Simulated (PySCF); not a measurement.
# RbSi⁺: changing the method, part 3 of 3

PySCF 2.14.0; each run moves one setting of the base script, with the edits that it forces. Earlier steps stand in the parts before.

## (7) ROHF

Variant 5 changes SCF type: RHF → ROHF.

File input.py:

```python
from pyscf import gto, scf, mp

mol = gto.M(
    atom='Rb 0 0 0; Si 0 0 3.111',
    basis='def2-svpd',
    ecp={'Rb': 'def2-svpd'},
    charge=1,
    spin=0,
    symmetry=True,
    verbose=4,
)
mf = scf.ROHF(mol)
mf.kernel()
mp.MP2(mf, frozen=5).kernel()
mf.dip_moment()
print('orbital energies (hartree):', mf.mo_energy[..., max(0, mol.nelec[1]-3):mol.nelec[0]+3].round(4))
```

The run is started by

```
> OMP_NUM_THREADS=1 python input.py
```

Log:

```text
[... 30 set-up lines left out, the same as in an earlier log ...]
******** <class 'pyscf.scf.hf_symm.SymAdaptedROHF'> ********
method = SymAdaptedROHF
[... 12 set-up lines left out, the same as in an earlier log ...]
num. doubly occ = 11  num. singly occ = 0
[... 3 set-up lines left out, the same as in an earlier log ...]
init E= -309.434112598296
HOMO (A1) = -0.179552257620045  LUMO (E1y) = -0.149432220556822
cycle= 1 E= -312.219116184958  delta_E= -2.79  |g|= 0.447  |ddm|= 1.51
HOMO (A1) = -0.462323156687873  LUMO (E1y) = -0.282680289347271
cycle= 2 E= -312.342735983221  delta_E= -0.124  |g|= 0.115  |ddm|= 1.19
HOMO (A1) = -0.405831328423325  LUMO (E1y) = -0.165535624048582
cycle= 3 E= -312.351159317396  delta_E= -0.00842  |g|= 0.0318  |ddm|= 0.337
HOMO (A1) = -0.410190290744069  LUMO (E1y) = -0.159880229198077
cycle= 4 E= -312.352727575202  delta_E= -0.00157  |g|= 0.00933  |ddm|= 0.134
HOMO (A1) = -0.410062154383592  LUMO (E1y) = -0.158516403430997
cycle= 5 E= -312.35291316293  delta_E= -0.000186  |g|= 0.0018  |ddm|= 0.0532
HOMO (A1) = -0.409743323251316  LUMO (E1y) = -0.158385331410412
cycle= 6 E= -312.352920149014  delta_E= -6.99e-06  |g|= 0.000447  |ddm|= 0.0093
HOMO (A1) = -0.409675856074472  LUMO (E1y) = -0.158292106057359
cycle= 7 E= -312.352920535133  delta_E= -3.86e-07  |g|= 9.38e-05  |ddm|= 0.00269
HOMO (A1) = -0.409696362123221  LUMO (E1y) = -0.158318482867032
cycle= 8 E= -312.352920548812  delta_E= -1.37e-08  |g|= 1.36e-05  |ddm|= 0.00068
HOMO (A1) = -0.409697245422556  LUMO (E1y) = -0.158320185353188
cycle= 9 E= -312.352920549037  delta_E= -2.25e-10  |g|= 1.63e-06  |ddm|= 0.000105
HOMO (A1) = -0.409697121472963  LUMO (E1y) = -0.158319938415693
Extra cycle  E= -312.35292054904  delta_E= -3.24e-12  |g|= 5.42e-07  |ddm|= 6.28e-06
converged SCF energy = -312.35292054904

WARN: RMP2 method does not support ROHF method. ROHF object is converted to UHF object and UMP2 method is called.

******** <class 'pyscf.mp.ump2.UMP2'> ********
nocc = (np.int64(6), np.int64(6)), nmo = (46, 46)
frozen orbitals 5
E(UMP2) = -312.461306220855  E_corr = -0.108385671814338
E(SCS-UMP2) = -312.465637270803  E_corr = -0.11271672176228
E_corr(same-spin) = -0.0200147127864526
E_corr(oppo-spin) = -0.0883709590278851

WARN: System has nonzero charge 1; the dipole moment is origin-dependent.
Location of origin: [0. 0. 0.]

Dipole moment(X, Y, Z, Debye):  0.00000,  0.00000,  1.90001
orbital energies (hartree): [-0.971  -0.7081 -0.4097 -0.1583 -0.1583 -0.1154]
```

Wall time 1 s (1 thread of Arm Neoverse V1, shared host).

This run: E(SCF) = -312.352921 Eh (no change), 9 cycles, E(MP2) − E(SCF) = -0.10839 Eh.

## (8) Side by side

The summary covers parts 1 to 3.

```tsv
run	E(SCF) (hartree)	from base (eV)	cycles	gap (eV)	after the SCF
base	-312.352921	0	9	6.84	MP2 correlation -2.949 eV, core frozen
lc_wpbe (RKS)	-313.086075	not comparable	9	6.27	n/a
stability test	-312.352921	0.0000	9	6.84	unstable: real -> complex, RHF/RKS -> UHF/UKS
tpssh (RKS)	-313.178747	not comparable	7	0.58	n/a
NEVPT2	-312.352921	0.0000	9	6.84	NEVPT2 correlation -3.153 eV (from the SCF energy, the CASSCF gain included)
ROHF	-312.352921	0.0000	9	n/a	MP2 correlation -2.949 eV, core frozen
```

Wall time on 1 thread of Arm Neoverse V1, shared host, start-up included: base 0.99 s; lc_wpbe (RKS) 2.4 s; stability test 1.3 s; tpssh (RKS) 2.5 s; NEVPT2 12 s; ROHF 1 s.

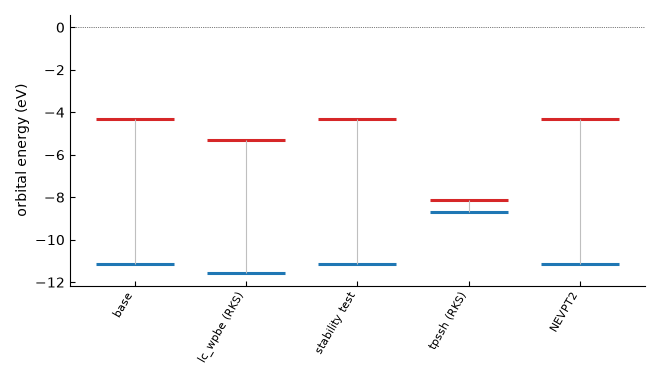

Highest filled (blue) and lowest empty (red) level of each run.

**Reading.** The SCF energy stays the same, to the digits that matter, with ROHF. Total energies of different functionals can't be compared with each other; differences within one functional can. The dearest run is “NEVPT2”, at 12 s against 0.99 s.
